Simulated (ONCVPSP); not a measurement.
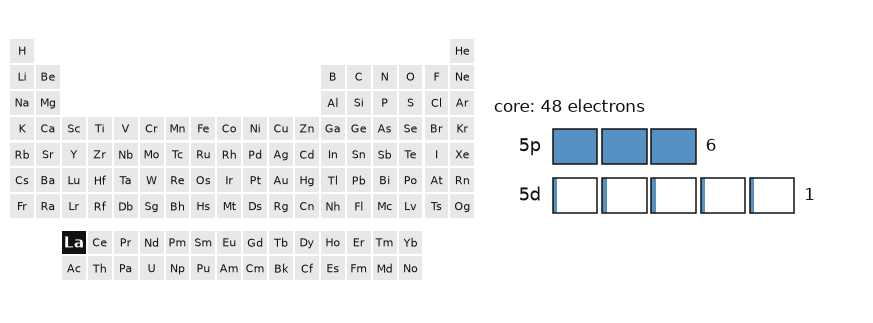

*Left, the place of lanthanum in the periodic table; right, the valence shells of the reference configuration: a box for each of the 2l + 1 orbitals, shaded by the share of the shell that is filled, with the electron count at the right.*

**Pseudopotential generation for La**

Lanthanum (La, Z = 57), core [Kr] 4d10 5s2, reference valence 5p6 5d1 (an ion of charge +2), valence charge 9. Level asked for: ONCV potential, PBEsol, fully relativistic, made with ONCVPSP 4.0.1.

## Input file
```
# ATOM AND REFERENCE CONFIGURATION
# atsym  z   nc   nv     iexc    psfile
  La 57.00   10    2  -116133      upf
#
#   n    l    f
    1    0    2.00
    2    0    2.00
    2    1    6.00
    3    0    2.00
    3    1    6.00
    3    2   10.00
    4    0    2.00
    4    1    6.00
    4    2   10.00
    5    0    2.00
    5    1    6.00
    5    2    1.00
#
# PSEUDOPOTENTIAL AND OPTIMIZATION
# lmax
    3
#
#   l,   rc,      ep,       ncon, nbas, qcut
    0    3.25    0.30    3    8    2.60
    1    1.65    0.00    4    7    4.10
    2    3.10    0.00    4    9    5.90
    3    3.35    0.04    5    8    3.40
#
# LOCAL POTENTIAL
# lloc, lpopt,  rc(5),   dvloc0
    4    3    1.45    0.00
#
# VANDERBILT-KLEINMAN-BYLANDER PROJECTORs
# l, nproj, debl
    0    2    1.90
    1    3    3.30
    2    2    1.50
    3    1    2.30
#
# MODEL CORE CHARGE
# icmod, fcfact, rcfact
    3    5.75    1.75
#
# LOG DERIVATIVE ANALYSIS
# epsh1, epsh2, depsh
   -3.00    5.00    0.02
#
# OUTPUT GRID
# rlmax, drl
    6.00    0.01
#
# TEST CONFIGURATIONS
# ncnf
    4
# nvcnf
#   n    l    f
    3
    5    1    6.00
    5    2    1.00
    6    0    2.00
#
    3
    5    1    6.00
    5    2    1.00
    6    0    1.00
#
    2
    5    1    6.00
    5    2    0.00
#
    4
    5    1    6.00
    5    2    0.00
    4    3    1.00
    6    0    2.00
#
```

Run as:
```bash
oncvpspr.x < La.dat > La.out
```

## Output (extracts)
```
ONCVPSP  (Optimized Norm-Conservinng Vanderbilt PSeudopotential)
relativistic version 4.0.1

#   n    l    f        energy (Ha)
    1    0    2.00    -1.4227372D+03
    2    0    2.00    -2.2679921D+02
    2    1    6.00    -1.9876982D+02    -2.1394153D+02
    3    0    2.00    -4.8871091D+01
    3    1    6.00    -4.0493554D+01    -4.3449944D+01
    3    2   10.00    -3.0359042D+01    -3.0991770D+01
    4    0    2.00    -1.0235856D+01
    4    1    6.00    -7.6108292D+00    -8.2415540D+00
    4    2   10.00    -4.2314972D+00    -4.3409733D+00
    5    0    2.00    -1.8926685D+00
    5    1    6.00    -1.2542191D+00    -1.3482943D+00
    5    2    1.00    -5.3485695D-01    -5.4393189D-01

Reference configufation results
  iterations    24
  all-electron total energy (Ha)   -8.49360351D+03

Begin loop to  construct optimized pseudo wave functions
and semi-local pseudopoentials for all angular momenta

WARNING wellstate: moderately localized bound state found for n= 6 l=  0
WARNING scattering state with energy  0.05000000
WARNING will be used for the first projector

   Wellstate for l =  0  n =  7 kap= -1
     eigenvalue =   0.0500
     asymptotic potential =   0.5500
     half-point radius =  5.9339

   Wellstate for l =  0  n =  9 kap= -1
     eigenvalue =   1.9500
     asymptotic potential =   2.4500
     half-point radius =  5.6447

Calculating optimized projector #   1

 for l=   0

    Fraction of norm inside rc  0.229021
    Optimizing pswf for qcut=   2.60 a_B^-1,  ecut=   3.37 Ha
    Residual kinetic energy error=  1.02D-05 Ha
 ERROR pspot:  first pseudo wave function has node,          program will stop
 ERROR pspot: try changing psp parameters for this l
```

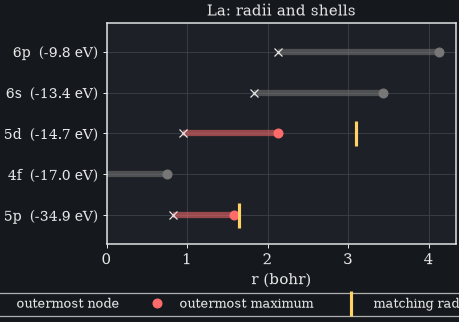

*Outer shells of the all-electron reference atom: each bar runs from the outermost node (or the nucleus) to the outermost maximum of u(r); the tick is the radius chosen for the pseudo-wave. Shells without a tick have no pseudo-wave of their own. Levels, nodes and maxima are from ld1.x, scalar-relativistic.*

- Radii against the shells: 5p: 1.65 bohr, outside the maximum; 5d: 3.10 bohr, outside the maximum.

## Outcome

| quantity | value |
| --- | --- |
| outcome | ended with an error |
| hardware | 1 CPU thread, shared host |
| wall time | 0.59 s |

## Diagnosis

The generator stopped with the message “ERROR pspot: first pseudo wave function has node, program will stop”. In words: the optimised pseudo-wave of the first projector has a node, so the radial equation cannot be inverted for a potential. It was at work on the s channel when it stopped.
